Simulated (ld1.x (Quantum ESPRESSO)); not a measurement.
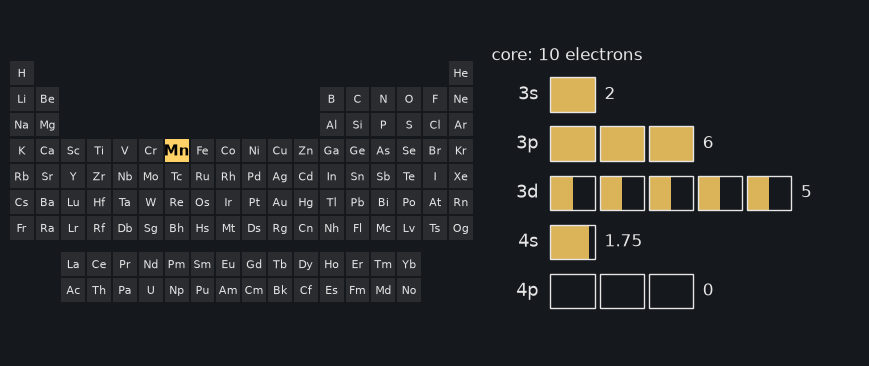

Left, the place of manganese in the periodic table; right, the valence shells of the reference configuration: a box for each of the 2l + 1 orbitals, shaded by the share of the shell that is filled, with the electron count at the right.

## Pseudopotential generation: Mn (part 1 of 2)

System: manganese (Mn, Z = 25), core [Ne], reference valence 3s2 3p6 3d5 4s1.75 4p0 (an ion of charge +0.25), valence charge 15.
Method: PAW potential, PBE, fully relativistic, made with ld1.x (Quantum ESPRESSO) 7.5.

## Input file
```
 &input
   title='Mn', zed=25., rel=2, dft='PBE', iswitch=3,
   config='[Ar] 3d5 4s1.75 4p0', rel_dist='average',
   nld=5, rlderiv=1.75, eminld=-8.0, emaxld=5.0, deld=0.04
 /
 &inputp
   pseudotype=3, lpaw=.true., tm=.true., lloc=-1, rcloc=1.45,
   nlcc=.true., new_core_ps=.true., rcore=0.95,
   which_augfun='PSQ', rmatch_augfun=1.20,
   file_pseudopw='Mn.UPF', file_wfcaegen='ae.wfc', file_wfcncgen='nc.wfc', file_beta='beta', file_chi='chi', file_wfcusgen='us.wfc'
 /
6
3S  1  0   2.00   0.00  1.15  1.45  0.0
4S  2  0   1.75   0.00  1.15  1.45  0.0
3P  2  1   6.00   0.00  1.25  1.60  0.0
4P  3  1   0.00   0.00  1.25  1.60  0.0
3D  3  2   5.00   0.00  1.15  1.45  0.0
3D  3  2   0.00  -0.35  1.15  1.45  0.0
 &test
   configts(1)='3s2 3p6 3d5 4s1.75 4p0'
 /
```

## Input of the test run
```
 &input
   title='Mn', zed=25., rel=2, dft='PBE', iswitch=2,
   config='[Ar] 3d5 4s1.75 4p0', rel_dist='average'
 /
 &test
   file_pseudo='Mn.UPF', nconf=8,
   configts(1)='3s2 3p6 3d5 4s1.75 4p0',
   configts(2)='3s2 3p6 3d5 4s2 4p0',
   configts(3)='3s2 3p6 3d5 4s1 4p0',
   configts(4)='3s2 3p6 3d5 4s0 4p0',
   configts(5)='3s2 3p6 3d4 4s2 4p0',
   configts(6)='3s2 3p6 3d6 4s1 4p0',
   configts(7)='3s2 3p6 3d3 4s0 4p0',
   configts(8)='3s2 3p6 3d5 4s0 4p1'
 /
```

Hardware: 1 CPU thread, shared host.

Command:
```bash
ld1.x < Mn.in > Mn.out
```

## The program's output
```
     Program LD1 v.7.5
     --------------------------- All-electron run ----------------------------

     Mn
     dirac relativistic calculation

     atomic number is 25.00
     dft =PBE   lsd =0 sic =0 latt =0  beta=0.20 tr2=1.0E-14
     Exchange-correlation= PBE
                           (   1   4   3   4   0   0   0)
     mesh =1187 r(mesh) = 100.09544 a.u. xmin = -7.00 dx = 0.01250
     1 Ry =  13.60569312 eV, c = 137.03599908

     n l j   nl                  e(Ry)          e(Ha)          e(eV)
     Spin orbit split results
     1 0 0.5 1S 1( 2.00)      -472.6081      -236.3040     -6430.1608
     2 0 0.5 2S 1( 2.00)       -54.8028       -27.4014      -745.6304
     2 1 0.5 2P 1( 2.00)       -46.9552       -23.4776      -638.8583
     2 1 1.5 2P 1( 4.00)       -46.1886       -23.0943      -628.4281
     3 0 0.5 3S 1( 2.00)        -6.4511        -3.2255       -87.7712
     3 1 0.5 3P 1( 2.00)        -4.2148        -2.1074       -57.3454
     3 1 1.5 3P 1( 4.00)        -4.1215        -2.0607       -56.0756
     3 2 1.5 3D 1( 2.00)        -0.6423        -0.3212        -8.7395
     3 2 2.5 3D 1( 3.00)        -0.6336        -0.3168        -8.6211
     4 0 0.5 4S 1( 1.75)        -0.4932        -0.2466        -6.7108
     4 1 0.5 4P 1( 0.00)        -0.2017        -0.1008        -2.7441
     4 1 1.5 4P 1( 0.00)        -0.1982        -0.0991        -2.6962
     Averaged results
     1 0     1S 1( 2.00)      -472.6081      -236.3040     -6430.1608
     2 0     2S 1( 2.00)       -54.8028       -27.4014      -745.6304
     2 1     2P 1( 6.00)       -46.4441       -23.2221      -631.9048
     3 0     3S 1( 2.00)        -6.4511        -3.2255       -87.7712
     3 1     3P 1( 6.00)        -4.1526        -2.0763       -56.4988
     3 2     3D 1( 5.00)        -0.6371        -0.3186        -8.6684
     4 0     4S 1( 1.75)        -0.4932        -0.2466        -6.7108
     4 1     4P 1( 0.00)        -0.1993        -0.0997        -2.7122

     final scf error:  6.7E-15 reached in  29 iterations

     Etot =   -2316.525876 Ry,   -1158.262938 Ha,  -31517.940181 eV

     Ekin =    2346.217230 Ry,    1173.108615 Ha,   31921.911626 eV
     Encl =   -5530.915878 Ry,   -2765.457939 Ha,  -75251.944127 eV
     Eh   =     971.998126 Ry,     485.999063 Ha,   13224.708215 eV
     Exc  =    -103.825353 Ry,     -51.912677 Ha,   -1412.615894 eV

     normalization and overlap integrals

     s(1S/1S) =  1.000000  <r> =   0.0609  <r2> =    0.0050  r(max) =   0.0400
     s(2S/2S) =  1.000000  <r> =   0.2792  <r2> =    0.0922  r(max) =   0.2331
     s(2P/2P) =  1.000000  <r> =   0.2451  <r2> =    0.0740  r(max) =   0.1861
     s(2P/2P) =  1.000000  <r> =   0.2480  <r2> =    0.0756  r(max) =   0.1885
     s(3S/3S) =  1.000000  <r> =   0.8515  <r2> =    0.8373  r(max) =   0.7361
     s(3P/3P) =  1.000000  <r> =   0.8983  <r2> =    0.9522  r(max) =   0.7454
     s(3P/3P) =  1.000000  <r> =   0.9073  <r2> =    0.9716  r(max) =   0.7547
     s(3D/3D) =  1.000000  <r> =   1.2107  <r2> =    1.9726  r(max) =   0.7642
     s(3D/3D) =  1.000000  <r> =   1.2172  <r2> =    1.9951  r(max) =   0.7642
     s(4S/4S) =  1.000000  <r> =   3.0109  <r2> =   10.4864  r(max) =   2.4747
     s(4P/4P) =  1.000000  <r> =   4.1261  <r2> =   20.0851  r(max) =   3.2176
     s(4P/4P) =  1.000000  <r> =   4.1665  <r2> =   20.4745  r(max) =   3.2580

     ------------------------ End of All-electron run ------------------------

     --------------------- Generating PAW atomic setup --------------------

      Generating local potential from pseudized AE potential:
      Matching radius rcloc =   1.4500

      Local pseudo, rcloc= 1.464 Estimated cut-off energy=    11.49 Ry

      Computing core charge for nlcc:

       r > 0.96 : true rho core
      Core charge pseudized with two Bessel functions
      Integrated core pseudo-charge :   0.16

     Fully relativistic calculation: |psi|^2

     Wfc 3S LC norm =  0.99968518 SC norm =  0.00031445 missing  0.00000038
     Speed at rcutus      0.800 a.u.,  v/c =  0.005839,  (v/c)^2 = -0.00003410

     Wfc 4S LC norm =  0.99996982 SC norm =  0.00002680 missing  0.00000338
     Speed at rcutus      0.562 a.u.,  v/c =  0.004103,  (v/c)^2 =  0.00001684

     Wfc 3P LC norm =  0.99972324 SC norm =  0.00027649 missing  0.00000027
     Speed at rcutus      0.517 a.u.,  v/c =  0.003773,  (v/c)^2 = -0.00001424

     Wfc 3P LC norm =  0.99972762 SC norm =  0.00027131 missing  0.00000107
     Speed at rcutus      0.514 a.u.,  v/c =  0.003750,  (v/c)^2 = -0.00001407

     Wfc 4P LC norm =  0.99998408 SC norm =  0.00001412 missing  0.00000180
     Speed at rcutus      0.354 a.u.,  v/c =  0.002584,  (v/c)^2 =  0.00000668

     Wfc 4P LC norm =  0.99998437 SC norm =  0.00001115 missing  0.00000448
     Speed at rcutus      0.342 a.u.,  v/c =  0.002493,  (v/c)^2 =  0.00000621

     Wfc 3D LC norm =  0.99983451 SC norm =  0.00016545 missing  0.00000004
     Speed at rcutus      1.008 a.u.,  v/c =  0.007357,  (v/c)^2 =  0.00005412

     Wfc 3D LC norm =  0.99983572 SC norm =  0.00015837 missing  0.00000592
     Speed at rcutus      1.012 a.u.,  v/c =  0.007383,  (v/c)^2 =  0.00005450
      Wfc-us  3S rcutus= 1.464  Estimated cut-off energy=    25.49 Ry
      Wfc-us  4S rcutus= 1.464  Estimated cut-off energy=    52.33 Ry
      Wfc-us  3P rcutus= 1.618  Estimated cut-off energy=    32.64 Ry
      Wfc-us  3P rcutus= 1.618  Estimated cut-off energy=    32.58 Ry
      Wfc-us  4P rcutus= 1.618  Estimated cut-off energy=    61.79 Ry
      Wfc-us  4P rcutus= 1.618  Estimated cut-off energy=    61.64 Ry
      Wfc-us  3D rcutus= 1.464  Estimated cut-off energy=    53.80 Ry
      Wfc-us  3D rcutus= 1.464  Estimated cut-off energy=    53.78 Ry
      Wfc-us  3D rcutus= 1.464  Estimated cut-off energy=    55.60 Ry
      Wfc-us  3D rcutus= 1.464  Estimated cut-off energy=    55.50 Ry

     Required augmentation: PSQ   radius:    1.200000

     Q pseudized with Bessel functions
     Expected ecutrho=     288.3306 due to l1=  2   l2=  2

     Estimated PAW energy = -285.774799 Ryd

     The PAW screened D coefficients
     1.93117     2.01264     0.00000     0.00000     0.00000     0.00000
     0.00000     0.00000     0.00000     0.00000
     2.01264     0.74992     0.00000     0.00000     0.00000     0.00000
     0.00000     0.00000     0.00000     0.00000
     0.00000     0.00000    -2.96128     0.00000    -0.03110     0.00000
     0.00000     0.00000     0.00000     0.00000
     0.00000     0.00000     0.00000    -2.83408     0.00000    -0.02933
     0.00000     0.00000     0.00000     0.00000
     0.00000     0.00000    -0.03110     0.00000    -0.37716     0.00000
     0.00000     0.00000     0.00000     0.00000
     0.00000     0.00000     0.00000    -0.02933     0.00000    -0.34277
     0.00000     0.00000     0.00000     0.00000
     0.00000     0.00000     0.00000     0.00000     0.00000     0.00000
    -1.63300     0.00000    -0.95647     0.00000
     0.00000     0.00000     0.00000     0.00000     0.00000     0.00000
     0.00000    -1.62023     0.00000    -0.95108
     0.00000     0.00000     0.00000     0.00000     0.00000     0.00000
    -0.95647     0.00000    -0.55870     0.00000
     0.00000     0.00000     0.00000     0.00000     0.00000     0.00000
     0.00000    -0.95108     0.00000    -0.55687

     The PAW descreened D coefficients (US)
    -0.15071    -0.81297     0.00000     0.00000     0.00000     0.00000
     0.00000     0.00000     0.00000     0.00000
    -0.81297    -1.16668     0.00000     0.00000     0.00000     0.00000
     0.00000     0.00000     0.00000     0.00000
     0.00000     0.00000     1.74286     0.00000    -0.61408     0.00000
     0.00000     0.00000     0.00000     0.00000
     0.00000     0.00000     0.00000     1.67430     0.00000    -0.58365
     0.00000     0.00000     0.00000     0.00000
     0.00000     0.00000    -0.61408     0.00000    -2.34175     0.00000
     0.00000     0.00000     0.00000     0.00000
     0.00000     0.00000     0.00000    -0.58365     0.00000    -2.55507
     0.00000     0.00000     0.00000     0.00000
     0.00000     0.00000     0.00000     0.00000     0.00000     0.00000
     2.07515     0.00000     1.34464     0.00000
     0.00000     0.00000     0.00000     0.00000     0.00000     0.00000
     0.00000     2.05235     0.00000     1.32914
     0.00000     0.00000     0.00000     0.00000     0.00000     0.00000
     1.34464     0.00000     0.86575     0.00000
     0.00000     0.00000     0.00000     0.00000     0.00000     0.00000
     0.00000     1.32914     0.00000     0.85552

     ------------------- End of pseudopotential generation -------------------

     --------------------------- All-electron run ----------------------------

     Mn
     dirac relativistic calculation

     atomic number is 25.00
     dft = SLA  PW   PBX  PBC   lsd =0 sic =0 latt =0  beta=0.20 tr2=1.0E-14
     Exchange-correlation=  SLA  PW   PBX  PBC
                           (   1   4   3   4   0   0   0)
     mesh =1187 r(mesh) = 100.09544 a.u. xmin = -7.00 dx = 0.01250
     1 Ry =  13.60569312 eV, c = 137.03599908

     n l j   nl                  e(Ry)          e(Ha)          e(eV)
     Spin orbit split results
     1 0 0.5 1S 1( 2.00)      -472.6081      -236.3040     -6430.1608
     2 0 0.5 2S 1( 2.00)       -54.8028       -27.4014      -745.6304
     2 1 0.5 2P 1( 2.00)       -46.9552       -23.4776      -638.8583
     2 1 1.5 2P 1( 4.00)       -46.1886       -23.0943      -628.4281
     3 0 0.5 3S 1( 2.00)        -6.4511        -3.2255       -87.7712
     3 1 0.5 3P 1( 2.00)        -4.2148        -2.1074       -57.3454
     3 1 1.5 3P 1( 4.00)        -4.1215        -2.0607       -56.0756
     3 2 1.5 3D 1( 2.00)        -0.6423        -0.3212        -8.7395
     3 2 2.5 3D 1( 3.00)        -0.6336        -0.3168        -8.6211
     4 0 0.5 4S 1( 1.75)        -0.4932        -0.2466        -6.7108
     4 1 0.5 4P 1( 0.00)        -0.2017        -0.1008        -2.7441
     4 1 1.5 4P 1( 0.00)        -0.1982        -0.0991        -2.6962
     Averaged results
     1 0     1S 1( 2.00)      -472.6081      -236.3040     -6430.1608
     2 0     2S 1( 2.00)       -54.8028       -27.4014      -745.6304
     2 1     2P 1( 6.00)       -46.4441       -23.2221      -631.9048
     3 0     3S 1( 2.00)        -6.4511        -3.2255       -87.7712
     3 1     3P 1( 6.00)        -4.1526        -2.0763       -56.4988
     3 2     3D 1( 5.00)        -0.6371        -0.3186        -8.6684
     4 0     4S 1( 1.75)        -0.4932        -0.2466        -6.7108
     4 1     4P 1( 0.00)        -0.1993        -0.0997        -2.7122

     final scf error:  6.7E-15 reached in  29 iterations

     Etot =   -2316.525876 Ry,   -1158.262938 Ha,  -31517.940181 eV

     Ekin =    2346.217230 Ry,    1173.108615 Ha,   31921.911626 eV
     Encl =   -5530.915878 Ry,   -2765.457939 Ha,  -75251.944127 eV
     Eh   =     971.998126 Ry,     485.999063 Ha,   13224.708215 eV
     Exc  =    -103.825353 Ry,     -51.912677 Ha,   -1412.615894 eV

     normalization and overlap integrals

     s(1S/1S) =  1.000000  <r> =   0.0609  <r2> =    0.0050  r(max) =   0.0400
     s(2S/2S) =  1.000000  <r> =   0.2792  <r2> =    0.0922  r(max) =   0.2331
     s(2P/2P) =  1.000000  <r> =   0.2451  <r2> =    0.0740  r(max) =   0.1861
     s(2P/2P) =  1.000000  <r> =   0.2480  <r2> =    0.0756  r(max) =   0.1885
     s(3S/3S) =  1.000000  <r> =   0.8515  <r2> =    0.8373  r(max) =   0.7361
     s(3P/3P) =  1.000000  <r> =   0.8983  <r2> =    0.9522  r(max) =   0.7454
     s(3P/3P) =  1.000000  <r> =   0.9073  <r2> =    0.9716  r(max) =   0.7547
     s(3D/3D) =  1.000000  <r> =   1.2107  <r2> =    1.9726  r(max) =   0.7642
     s(3D/3D) =  1.000000  <r> =   1.2172  <r2> =    1.9951  r(max) =   0.7642
     s(4S/4S) =  1.000000  <r> =   3.0109  <r2> =   10.4864  r(max) =   2.4747
     s(4P/4P) =  1.000000  <r> =   4.1261  <r2> =   20.0851  r(max) =   3.2176
     s(4P/4P) =  1.000000  <r> =   4.1665  <r2> =   20.4745  r(max) =   3.2580

     ------------------------ End of All-electron run ------------------------

     Computing logarithmic derivative in   1.75487
     Computing logarithmic derivative in   1.75487
     Computing the partial wave expansion
     R is outside the sphere for l=    0 j= 0.50
     R is outside the sphere for l=    0 j= 0.50
     R is outside the sphere for l=    1 j= 0.50
     R is outside the sphere for l=    1 j= 0.50
     R is outside the sphere for l=    1 j= 1.50
     R is outside the sphere for l=    1 j= 1.50
     R is outside the sphere for l=    2 j= 1.50
     R is outside the sphere for l=    2 j= 1.50
     R is outside the sphere for l=    2 j= 2.50
     R is outside the sphere for l=    2 j= 2.50

     ---------------------- Testing the pseudopotential ----------------------

     Mn
     dirac relativistic calculation

     atomic number is 25.00   valence charge is 15.00
     dft = SLA  PW   PBX  PBC   lsd =0 sic =0 latt =0  beta=0.20 tr2=1.0E-14
     mesh =1187 r(mesh) = 100.09544 xmin = -7.00 dx = 0.01250

     n l  j  nl             e AE (Ry)       e PS (Ry)    De AE-PS (Ry)
     1 0 0.5 3S   1( 2.00)       -6.45107       -6.45107        0.00000
     2 1 0.5 3P   1( 2.00)       -4.21481       -4.21481        0.00000
     2 1 1.5 3P   1( 4.00)       -4.12148       -4.12148        0.00000
     3 2 1.5 3D   1( 2.00)       -0.64234       -0.64234        0.00000
     3 2 2.5 3D   1( 3.00)       -0.63364       -0.63365        0.00001
     2 0 0.5 4S   1( 1.75)       -0.49323       -0.49323       -0.00000
     3 1 0.5 4P   1( 0.00)       -0.20169       -0.20168       -0.00000
     3 1 1.5 4P   1( 0.00)       -0.19817       -0.19817       -0.00000

     eps = 7.3E-15  iter =  4

     Etot =   -2316.525876 Ry,   -1158.262938 Ha,  -31517.940181 eV
     Etotps =  -285.774791 Ry,    -142.887396 Ha,   -3888.164111 eV

     Ekin =     238.158443 Ry,     119.079221 Ha,    3240.310686 eV
     Encl =    -593.148943 Ry,    -296.574471 Ha,   -8070.202492 eV
     Ehrt =     173.041096 Ry,      86.520548 Ha,    2354.344055 eV
     Ecxc =    -103.825387 Ry,     -51.912694 Ha,   -1412.616360 eV
     (Ecc =      -0.146900 Ry,      -0.073450 Ha,      -1.998674 eV)

     ---------------------- End of pseudopotential test ----------------------
```

## Output of the test run (extracts)
```
     ---------------------- Testing the pseudopotential ----------------------

     Mn
     dirac relativistic calculation

     atomic number is 25.00   valence charge is 15.00
     dft =SLA  PW   PBX  PBC   lsd =0 sic =0 latt =0  beta=0.20 tr2=1.0E-14
     mesh =1187 r(mesh) = 100.09544 xmin = -7.00 dx = 0.01250

     n l  j  nl             e AE (Ry)       e PS (Ry)    De AE-PS (Ry)
     1 0 0.5 3S   1( 2.00)       -6.45107       -6.45107        0.00000
     2 1 0.5 3P   1( 2.00)       -4.21481       -4.21481        0.00000
     2 1 1.5 3P   1( 4.00)       -4.12148       -4.12148        0.00000
     3 2 1.5 3D   1( 2.00)       -0.64234       -0.64234        0.00000
     3 2 2.5 3D   1( 3.00)       -0.63364       -0.63365        0.00001
     2 0 0.5 4S   1( 1.75)       -0.49323       -0.49323       -0.00000
     3 1 0.5 4P   1( 0.00)       -0.20169       -0.20168       -0.00000
     3 1 1.5 4P   1( 0.00)       -0.19817       -0.19817       -0.00000

     eps = 7.3E-15  iter =  4

     Etot =   -2316.525876 Ry,   -1158.262938 Ha,  -31517.940180 eV
     Etotps =  -285.774791 Ry,    -142.887396 Ha,   -3888.164111 eV

     Ekin =     238.158443 Ry,     119.079221 Ha,    3240.310686 eV
     Encl =    -593.148943 Ry,    -296.574471 Ha,   -8070.202492 eV
     Ehrt =     173.041096 Ry,      86.520548 Ha,    2354.344055 eV
     Ecxc =    -103.825387 Ry,     -51.912694 Ha,   -1412.616360 eV
     (Ecc =      -0.146900 Ry,      -0.073450 Ha,      -1.998674 eV)

     ---------------------- End of pseudopotential test ----------------------

     ---------------------- Testing the pseudopotential ----------------------

     Mn
     dirac relativistic calculation

     atomic number is 25.00   valence charge is 15.00
     dft =SLA  PW   PBX  PBC   lsd =0 sic =0 latt =0  beta=0.20 tr2=1.0E-14
     mesh =1187 r(mesh) = 100.09544 xmin = -7.00 dx = 0.01250

     n l  j  nl             e AE (Ry)       e PS (Ry)    De AE-PS (Ry)
     1 0 0.5 3S   1( 2.00)       -6.31066       -6.31067        0.00001
     2 1 0.5 3P   1( 2.00)       -4.07416       -4.07417        0.00001
     2 1 1.5 3P   1( 4.00)       -3.98079       -3.98080        0.00001
     3 2 1.5 3D   1( 2.00)       -0.50290       -0.50290        0.00001
     3 2 2.5 3D   1( 3.00)       -0.49423       -0.49424        0.00002
     2 0 0.5 4S   1( 2.00)       -0.37531       -0.37531       -0.00000
     3 1 0.5 4P   1( 0.00)       -0.10266       -0.10265       -0.00001
     3 1 1.5 4P   1( 0.00)       -0.09977       -0.09977       -0.00001

     eps = 7.7E-16  iter = 10

     Etot =   -2316.634342 Ry,   -1158.317171 Ha,  -31519.415932 eV
     Etotps =  -285.883257 Ry,    -142.941628 Ha,   -3889.639858 eV
     dEtot_ae =      -0.108466 Ry
     dEtot_ps =      -0.108465 Ry,   Delta E=      -0.000000 Ry

     Ekin =     238.274037 Ry,     119.137018 Ha,    3241.883423 eV
     Encl =    -595.356573 Ry,    -297.678287 Ha,   -8100.238834 eV
     Ehrt =     175.110498 Ry,      87.555249 Ha,    2382.499701 eV
     Ecxc =    -103.911218 Ry,     -51.955609 Ha,   -1413.784148 eV
     (Ecc =      -0.146900 Ry,      -0.073450 Ha,      -1.998674 eV)

     ---------------------- End of pseudopotential test ----------------------

     ---------------------- Testing the pseudopotential ----------------------

     Mn
     dirac relativistic calculation

     atomic number is 25.00   valence charge is 15.00
     dft =SLA  PW   PBX  PBC   lsd =0 sic =0 latt =0  beta=0.20 tr2=1.0E-14
     mesh =1187 r(mesh) = 100.09544 xmin = -7.00 dx = 0.01250

     n l  j  nl             e AE (Ry)       e PS (Ry)    De AE-PS (Ry)
     1 0 0.5 3S   1( 2.00)       -6.91506       -6.91502       -0.00005
     2 1 0.5 3P   1( 2.00)       -4.67940       -4.67938       -0.00002
     2 1 1.5 3P   1( 4.00)       -4.58620       -4.58618       -0.00002
     3 2 1.5 3D   1( 2.00)       -1.10100       -1.10097       -0.00003
     3 2 2.5 3D   1( 3.00)       -1.09216       -1.09215       -0.00002
     2 0 0.5 4S   1( 1.00)       -0.87291       -0.87292        0.00001
     3 1 0.5 4P   1( 0.00)       -0.53219       -0.53224        0.00005
     3 1 1.5 4P   1( 0.00)       -0.52692       -0.52700        0.00008

     eps = 3.2E-15  iter =  9

     Etot =   -2316.015773 Ry,   -1158.007886 Ha,  -31510.999874 eV
     Etotps =  -285.264681 Ry,    -142.632341 Ha,   -3881.223709 eV
     dEtot_ae =       0.510103 Ry
     dEtot_ps =       0.510110 Ry,   Delta E=      -0.000007 Ry

     Ekin =     237.612208 Ry,     118.806104 Ha,    3232.878791 eV
     Encl =    -585.754419 Ry,    -292.877209 Ha,   -7969.594867 eV
     Ehrt =     166.428933 Ry,      83.214466 Ha,    2264.380988 eV
     Ecxc =    -103.551404 Ry,     -51.775702 Ha,   -1408.888621 eV
     (Ecc =      -0.146900 Ry,      -0.073450 Ha,      -1.998674 eV)

     ---------------------- End of pseudopotential test ----------------------
```

(Continued in part 2.) Outcome of the run: generated.

Timing: the run behind this took 3 s on one thread (processor not recorded).
